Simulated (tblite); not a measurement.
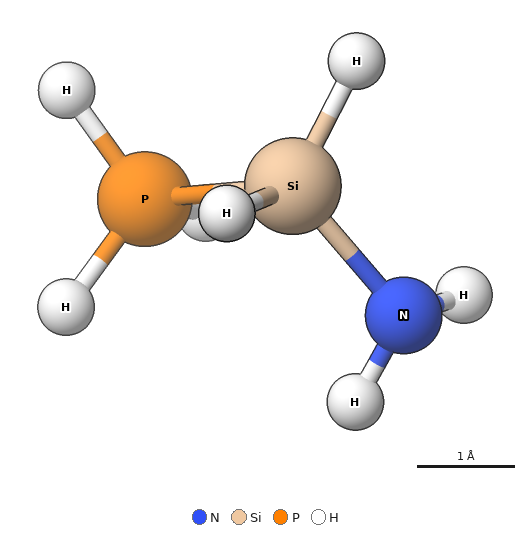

Fig. 1: The input geometry (ball-and-stick view, seen at a tilt).

Geometry relaxation of SiPNH$_{7}$ (charge +1)

- system: SiPNH$_{7}$, charge +1
- method: GFN2-xTB geometry optimisation, gas phase (tblite 0.8.0)

It belongs to a series of runs on one base structure; here: H on Si replaced by NH2.

Input:
```
{"job": {"kind": "relax", "xc": "GFN2-xTB", "basis": "xTB"}, "charge": 1, "multiplicity": 1}
N     -1.769500    -0.397300    -0.102700
Si    -0.452100     0.817600    -0.242900
P      1.397300    -0.246800     0.201600
H     -1.531100    -1.276400    -0.608200
H     -1.985200    -0.628500     0.912500
H     -0.350900     1.221700    -1.652900
H     -0.675000     1.977600     0.609400
H      1.707800    -1.099600    -0.878800
H      1.205800    -0.994800     1.365700
H      2.461800     0.631200     0.373800
```

The first line tells a small driver script what to run in tblite; the rest is the geometry in Å.

Machine: 1 CPU thread, shared host.

Command:
```bash
OMP_NUM_THREADS=1 python <driver script> task.json out
```

The program's output:
```
step      E/eV     max force
  0    -280.25982    3.491
  1    -280.52760    1.927
  2    -280.68868    1.140
  3    -280.74740    0.733
  4    -280.89509    0.749
  5    -280.92837    0.607
  6    -280.94849    0.419
  7    -280.96328    0.291
  8    -280.97375    0.392
  9    -280.99008    0.485
 10    -281.01386    0.509
 11    -281.03988    0.422
 12    -281.05472    0.261
 13    -281.05894    0.168
 14    -281.06259    0.151
 15    -281.06553    0.139
 16    -281.06752    0.126
 17    -281.06911    0.101
 18    -281.07043    0.103
 19    -281.07173    0.126
 20    -281.07337    0.140
 21    -281.07550    0.148
 22    -281.07755    0.111
 23    -281.07894    0.091
 24    -281.07991    0.111
 25    -281.08109    0.116
 26    -281.08268    0.093
 27    -281.08413    0.087
 28    -281.08493    0.070
 29    -281.08533    0.063
 30    -281.08577    0.060
 31    -281.08674    0.088
 32    -281.08872    0.123
 33    -281.09188    0.151
 34    -281.09492    0.128
 35    -281.09647    0.053
 36    -281.09681    0.048
 37    -281.09705    0.052
 38    -281.09745    0.047
 39    -281.09778    0.039
 40    -281.09798    0.040
 41    -281.09813    0.040
 42    -281.09836    0.049
 43    -281.09868    0.053
 44    -281.09895    0.041
 45    -281.09906    0.014
 46    -281.09909    0.013
 47    -281.09911    0.013
 48    -281.09915    0.017
 49    -281.09920    0.025
 50    -281.09926    0.025
 51    -281.09931    0.017
 52    -281.09936    0.012
 53    -281.09938    0.012
 54    -281.09940    0.013
 55    -281.09943    0.014
 56    -281.09947    0.018
 57    -281.09952    0.024
 58    -281.09958    0.020
 59    -281.09962    0.016
 60    -281.09966    0.017
 61    -281.09971    0.024
 62    -281.09981    0.043
 63    -281.10002    0.062
 64    -281.10025    0.058
 65    -281.10044    0.026
 66    -281.10050    0.028
 67    -281.10053    0.015
 68    -281.10055    0.016
 69    -281.10065    0.018
 70    -281.10072    0.042
 71    -281.10076    0.019
 72    -281.10079    0.010
 73    -281.10080    0.010
 74    -281.10082    0.013
 75    -281.10083    0.014
 76    -281.10084    0.011
 77    -281.10085    0.009
```

Trajectory as extended XYZ (Å, eV, eV/Å), 11 of the 78 frames kept, from step=0 to step=77:
```
10
Properties=species:S:1:pos:R:3:forces:R:3 step=0 energy=-280.25982
N    -1.7695   -0.3973   -0.1027    1.9120   0.1170   1.1800
Si   -0.4521    0.8176   -0.2429   -3.3790   0.1280  -0.8680
P     1.3973   -0.2468    0.2016    0.9360  -0.4230   0.0140
H    -1.5311   -1.2764   -0.6082   -0.6100   0.7460   0.5130
H    -1.9852   -0.6285    0.9125    0.0210   0.2160  -1.6880
H    -0.3509    1.2217   -1.6529    0.1060  -0.1860   0.1550
H    -0.6750    1.9776    0.6094    0.1590  -0.2190   0.2080
H     1.7078   -1.0996   -0.8788    0.1990   0.2250   0.8260
H     1.2058   -0.9948    1.3657    0.6140   0.0280  -0.4260
H     2.4618    0.6312    0.3738    0.0400  -0.6300   0.0860
10
Properties=species:S:1:pos:R:3:forces:R:3 step=8 energy=-280.97375
N    -1.6241   -0.4473   -0.0134    0.0320   0.0640  -0.0070
Si   -0.6671    0.9173   -0.3347    0.1030   0.0740  -0.0280
P     1.3829   -0.1756    0.1897    0.1150   0.0390  -0.0060
H    -1.6553   -1.2516   -0.6244   -0.1700   0.0800   0.0120
H    -2.0998   -0.6184    0.8601   -0.1400   0.0580  -0.1060
H    -0.3687    1.2145   -1.7483   -0.2350  -0.0470   0.3100
H    -0.6868    1.9707    0.6914   -0.1100  -0.2590  -0.2480
H     1.8031   -1.0987   -0.7344    0.0940  -0.0380  -0.0900
H     1.3713   -1.0018    1.2855    0.0310  -0.0070   0.1190
H     2.5534    0.4956    0.4060    0.2790   0.0380   0.0430
10
Properties=species:S:1:pos:R:3:forces:R:3 step=15 energy=-281.06553
N    -1.6143   -0.4742    0.0133   -0.0190  -0.0110  -0.0190
Si   -0.6648    0.8808   -0.3340    0.0570  -0.0530   0.0560
P     1.4988   -0.1417    0.1985    0.0020  -0.0190  -0.0310
H    -1.7998   -1.2031   -0.6560   -0.0610  -0.0850  -0.0920
H    -2.2324   -0.5543    0.8043   -0.0650   0.0520   0.0600
H    -0.4897    1.2089   -1.7382    0.0580  -0.0410  -0.0300
H    -0.7614    1.9149    0.6746    0.0350   0.0350   0.0830
H     1.8932   -1.0954   -0.7161    0.0250   0.0370  -0.0450
H     1.4529   -0.9749    1.2958   -0.0240   0.0480   0.0430
H     2.7263    0.4438    0.4352   -0.0080   0.0380  -0.0250
10
Properties=species:S:1:pos:R:3:forces:R:3 step=23 energy=-281.07894
N    -1.6401   -0.4858    0.0023   -0.0660  -0.0100   0.0390
Si   -0.6465    0.8489   -0.3080   -0.0270  -0.0330  -0.0280
P     1.5079   -0.1345    0.1848    0.0680  -0.0290   0.0080
H    -1.8677   -1.2053   -0.6690    0.0240   0.0510  -0.0290
H    -2.2764   -0.5236    0.7839   -0.0330   0.0010   0.0350
H    -0.4511    1.1610   -1.7121    0.0260   0.0220  -0.0650
H    -0.7294    1.8842    0.7064    0.0130  -0.0260   0.0240
H     1.9275   -1.0743   -0.7329   -0.0210  -0.0280   0.0270
H     1.4585   -0.9334    1.3059    0.0200  -0.0370  -0.0130
H     2.7263    0.4675    0.4162   -0.0030   0.0910   0.0000
10
Properties=species:S:1:pos:R:3:forces:R:3 step=31 energy=-281.08674
N    -1.6811   -0.4745    0.0014   -0.0720  -0.0440  -0.0080
Si   -0.6438    0.8253   -0.3087    0.0000  -0.0410   0.0200
P     1.5193   -0.1373    0.1816    0.0560  -0.0680   0.0060
H    -1.9083   -1.1839   -0.6819   -0.0100   0.0360   0.0370
H    -2.3207   -0.5108    0.7834    0.0450   0.0140  -0.0570
H    -0.4176    1.1360   -1.7086   -0.0230   0.0280  -0.0640
H    -0.6989    1.8359    0.7280   -0.0150   0.0580   0.0410
H     1.9547   -1.0816   -0.7266    0.0220   0.0320   0.0440
H     1.4933   -0.9309    1.3081    0.0550   0.0060  -0.0050
H     2.7121    0.5265    0.4005   -0.0590  -0.0210  -0.0130
10
Properties=species:S:1:pos:R:3:forces:R:3 step=38 energy=-281.09745
N    -1.7819   -0.4333   -0.0390    0.0190  -0.0100   0.0120
Si   -0.6421    0.7843   -0.3021   -0.0020   0.0210   0.0020
P     1.5412   -0.1917    0.1919   -0.0430   0.0170  -0.0080
H    -2.0241   -1.1492   -0.7076   -0.0110   0.0110  -0.0150
H    -2.3925   -0.4624    0.7636   -0.0040  -0.0140   0.0060
H    -0.4077    1.1045   -1.7035    0.0080   0.0010   0.0460
H    -0.6610    1.7669    0.7702    0.0000   0.0050  -0.0450
H     2.0772   -1.0968   -0.6975    0.0230  -0.0190  -0.0160
H     1.6564   -0.9386    1.3434    0.0100  -0.0150   0.0240
H     2.6432    0.6210    0.3580   -0.0010   0.0040  -0.0070
10
Properties=species:S:1:pos:R:3:forces:R:3 step=46 energy=-281.09909
N    -1.7797   -0.4405   -0.0327    0.0100   0.0000  -0.0030
Si   -0.6443    0.7818   -0.2964    0.0030   0.0020   0.0000
P     1.5336   -0.2075    0.1933    0.0010   0.0050   0.0040
H    -2.0373   -1.1352   -0.7180   -0.0060   0.0060  -0.0100
H    -2.3951   -0.4749    0.7665    0.0110   0.0030   0.0030
H    -0.3952    1.1108   -1.6917   -0.0060  -0.0110   0.0020
H    -0.6579    1.7851    0.7547   -0.0010  -0.0050   0.0020
H     2.0923   -1.1029   -0.6948   -0.0080  -0.0030   0.0020
H     1.6754   -0.9446    1.3499    0.0030   0.0010  -0.0020
H     2.6171    0.6326    0.3466   -0.0070   0.0010   0.0010
10
Properties=species:S:1:pos:R:3:forces:R:3 step=54 energy=-281.09940
N    -1.7721   -0.4450   -0.0320   -0.0020   0.0100  -0.0030
Si   -0.6407    0.7813   -0.2948   -0.0040  -0.0030  -0.0040
P     1.5311   -0.2088    0.1962    0.0080   0.0030   0.0080
H    -2.0465   -1.1227   -0.7277   -0.0050   0.0000  -0.0030
H    -2.3856   -0.4780    0.7683    0.0020  -0.0110   0.0070
H    -0.3967    1.1035   -1.6922    0.0020   0.0010  -0.0020
H    -0.6584    1.7861    0.7549    0.0040  -0.0020  -0.0010
H     2.0869   -1.1050   -0.6928   -0.0010   0.0070  -0.0010
H     1.6809   -0.9446    1.3524   -0.0030   0.0030   0.0050
H     2.6101    0.6379    0.3452   -0.0020  -0.0090  -0.0060
10
Properties=species:S:1:pos:R:3:forces:R:3 step=62 energy=-281.09981
N    -1.7788   -0.4412   -0.0398   -0.0110   0.0040  -0.0120
Si   -0.6414    0.7807   -0.2966   -0.0060  -0.0420   0.0090
P     1.5287   -0.2128    0.2068    0.0030   0.0200  -0.0150
H    -2.0740   -1.1001   -0.7453    0.0020   0.0100   0.0020
H    -2.3668   -0.4995    0.7784    0.0080  -0.0020   0.0020
H    -0.3931    1.0942   -1.6945    0.0020   0.0030  -0.0070
H    -0.6504    1.7834    0.7536   -0.0060   0.0220   0.0120
H     2.0848   -1.1031   -0.6871   -0.0010  -0.0150   0.0030
H     1.6984   -0.9407    1.3652    0.0010  -0.0020   0.0000
H     2.6015    0.6437    0.3367    0.0090   0.0020   0.0070
10
Properties=species:S:1:pos:R:3:forces:R:3 step=69 energy=-281.10065
N    -1.7873   -0.4391   -0.0518   -0.0080   0.0010   0.0070
Si   -0.6409    0.7760   -0.2942   -0.0030   0.0130   0.0030
P     1.5338   -0.2033    0.2181   -0.0010  -0.0150  -0.0100
H    -2.1228   -1.0562   -0.7761    0.0010  -0.0050  -0.0130
H    -2.3247   -0.5488    0.7953    0.0050   0.0000   0.0050
H    -0.3936    1.0772   -1.6949    0.0010  -0.0030  -0.0020
H    -0.6503    1.7910    0.7458   -0.0050   0.0020   0.0050
H     2.0689   -1.1071   -0.6754    0.0050  -0.0040   0.0060
H     1.7088   -0.9275    1.3786   -0.0030   0.0060  -0.0040
H     2.6169    0.6424    0.3322    0.0090   0.0050   0.0020
10
Properties=species:S:1:pos:R:3:forces:R:3 step=77 energy=-281.10085
N    -1.7934   -0.4334   -0.0547   -0.0030  -0.0090   0.0000
Si   -0.6434    0.7790   -0.2932   -0.0010   0.0020  -0.0010
P     1.5367   -0.2026    0.2147    0.0000  -0.0030  -0.0020
H    -2.1274   -1.0496   -0.7810    0.0000   0.0050   0.0060
H    -2.3166   -0.5586    0.7992    0.0030   0.0000  -0.0060
H    -0.3947    1.0728   -1.6950   -0.0020   0.0040   0.0000
H    -0.6555    1.7918    0.7491    0.0040  -0.0020   0.0000
H     2.0746   -1.1128   -0.6710    0.0010  -0.0020   0.0030
H     1.7058   -0.9219    1.3792   -0.0020   0.0040   0.0000
H     2.6229    0.6398    0.3303    0.0000   0.0010   0.0000
```

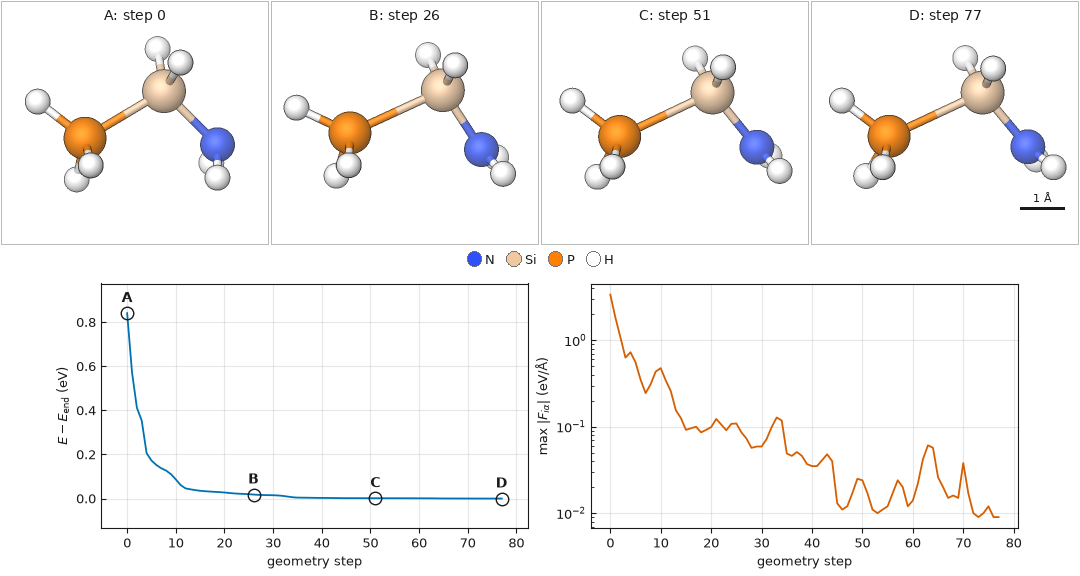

Fig. 2: Frames of the relaxation (ball-and-stick view, seen at a tilt) above the curves, on which the letters mark them (steps are counted from 0).

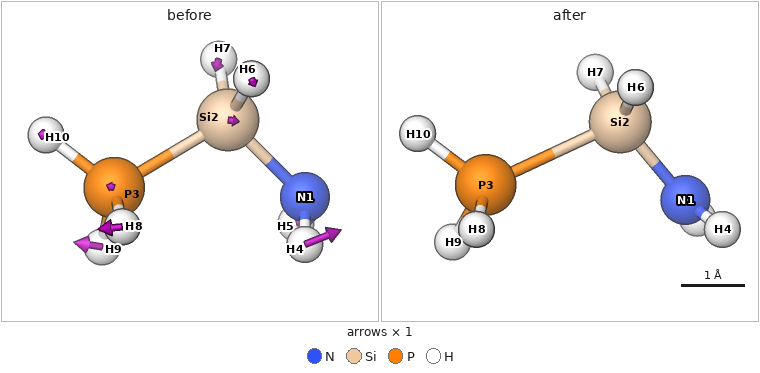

Fig. 3: Before (left) and after (right) the relaxation, at one scale (ball-and-stick view, seen at a tilt). The pink arrows give the displacements, at true length. H4 moves most after the best rigid fit: 0.66 Å. Largest moves by element: H 0.66 Å, Si 0.20 Å, P 0.15 Å, N 0.07 Å. Among the contacts that change: Si2–P3 2.180 → 2.444 Å, N1–Si2 1.798 → 1.688 Å, N1–H5 1.063 → 1.009 Å, N1–H4 1.042 → 1.009 Å. Among the angles that change: P3–Si2–H7 113.5° → 97.9°, H6–Si2–H7 110.7° → 123.5°, Si2–N1–H4 111.4° → 124.2°. After 77 geometry steps the energy has fallen by 0.841 eV. The largest force component goes from 3.4 to 0.009 eV/Å. (Atoms are counted from 1 in the order of the input.)

Key numbers:

```csv
quantity,value
outcome,converged
total energy,−281.1009 eV
peak memory,0.18 GiB
```

Time and hardware: the GFN2-xTB geometry optimisation behind this (10 atoms in its input) took 0.48 s (wall time) on one thread of Intel Xeon Platinum 8259CL. The machine was shared with other jobs.
